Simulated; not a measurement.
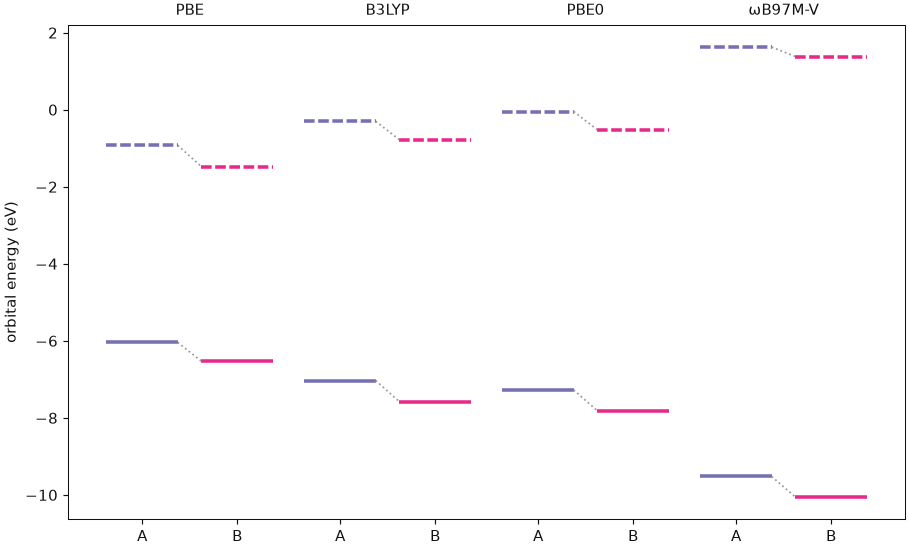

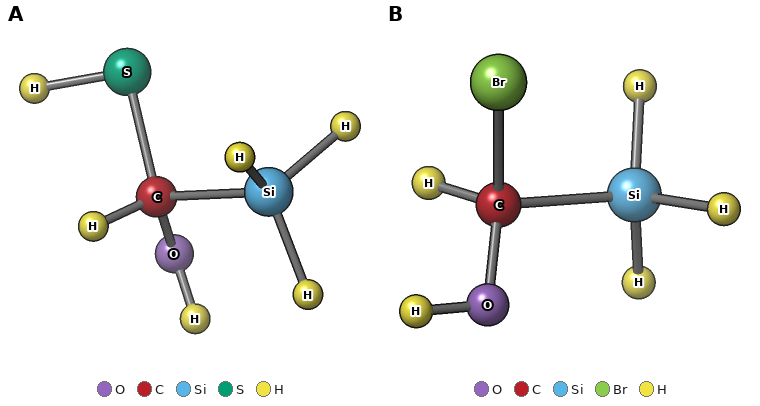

One change: A, CH₆OSSi (SMILES O[C@@H]([SiH3])S), becomes B, CH₅BrOSi (SMILES O[C@H]([SiH3])Br). SH on C is replaced by Br. HOMO (solid) and LUMO (dashed) computed in def2-TZVPP at PBE0-D4/def2-TZVP geometries, both minima by their frequencies, gas phase. Empty levels above zero depend strongly on the basis.

Q: What does the change do to HOMO and LUMO?

A: PBE: the HOMO falls by 0.49 eV, the LUMO falls by 0.56 eV, and the separation goes from 5.11 to 5.05 eV. B3LYP: the HOMO falls by 0.55 eV, the LUMO falls by 0.48 eV, and the separation goes from 6.73 to 6.80 eV. PBE0: the HOMO falls by 0.54 eV, the LUMO falls by 0.48 eV, and the separation goes from 7.23 to 7.29 eV. ωB97M-V: the HOMO falls by 0.53 eV, the LUMO falls by 0.25 eV, and the separation goes from 11.15 to 11.43 eV.

Q: Do the functionals agree on the effect?

A: They agree on the direction for both levels; the HOMO shift lies between −0.55 and −0.49 eV and the LUMO shift between −0.56 and −0.25 eV, while the separations themselves differ by up to 6.4 eV between functionals.
